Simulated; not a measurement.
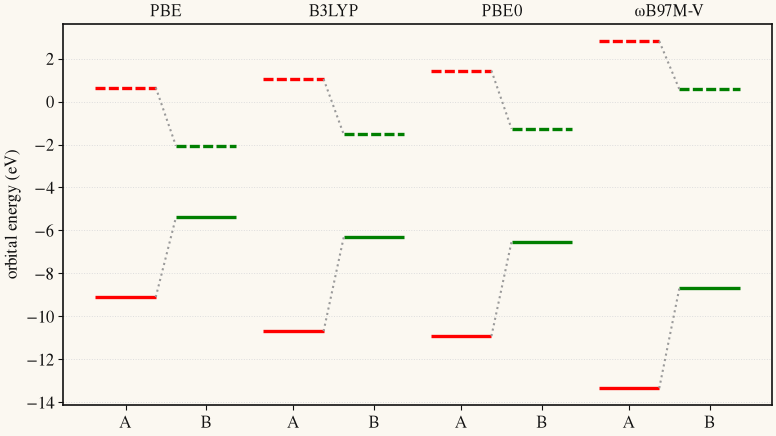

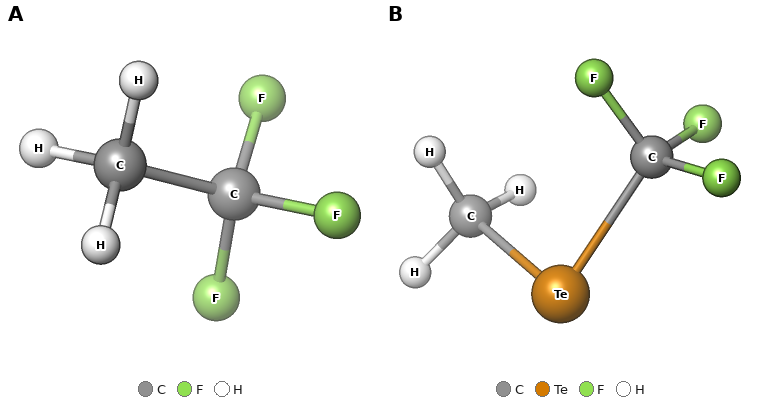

One change: A, C₂H₃F₃ (SMILES CC(F)(F)F), becomes B, C₂H₃F₃Te (SMILES C[Te]C(F)(F)F). CH₃ on C is replaced by CH₃Te (bound through Te). HOMO (solid) and LUMO (dashed) computed in def2-TZVPP at PBE0-D4/def2-TZVP geometries, both minima by their frequencies, gas phase. Empty levels above zero depend strongly on the basis.

What does the change do to HOMO and LUMO?

PBE: the HOMO rises by 3.70 eV, the LUMO falls by 2.71 eV, and the separation goes from 9.75 to 3.34 eV. B3LYP: the HOMO rises by 4.37 eV, the LUMO falls by 2.58 eV, and the separation goes from 11.73 to 4.78 eV. PBE0: the HOMO rises by 4.40 eV, the LUMO falls by 2.71 eV, and the separation goes from 12.35 to 5.24 eV. ωB97M-V: the HOMO rises by 4.66 eV, the LUMO falls by 2.25 eV, and the separation goes from 16.15 to 9.24 eV.

Do the functionals agree on the effect?

They agree on the direction for both levels; the HOMO shift lies between 3.70 and 4.66 eV and the LUMO shift between −2.71 and −2.25 eV, while the separations themselves differ by up to 6.4 eV between functionals.

Note: core potentials past krypton; spin-orbit coupling is left out, and with Te it can shift these values.
